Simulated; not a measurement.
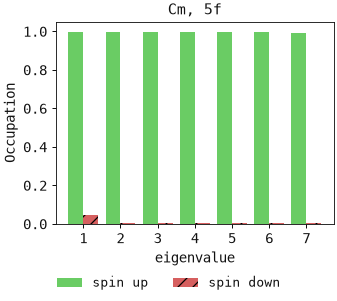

Eigenvalues of the local occupation matrix of the f shell (Löwdin-orthogonalised atomic projectors). System: CmSe, space group F-43m (No. 216), 2 atoms in the cell. Level of theory: DFT PBE+U, scalar-relativistic, plane waves, PAW, Ueff = 4 eV on Cm f, spin-polarised, 4×4×4 k mesh, 420 eV cutoff, Gaussian smearing of 0.1 eV.

Counting eigenvalues over 0.6 as filled, Cm has 7 filled f states (f⁷), 7 up and 0 down; the eigenvalues sum to 7.1. The small eigenvalues come from mixing with neighbours' orbitals.

The run may have settled in a state above the lowest, so this need not be the ground state. The k mesh is coarse for this system. Spin-orbit coupling is left out, which matters for Cm.

Time and hardware: the PBE+U single point behind this (2 atoms in its input) needed 2.3 s on 4 threads of Arm Neoverse V1, with a peak memory of 0.42 GiB. The host was shared, and the program was a development build.
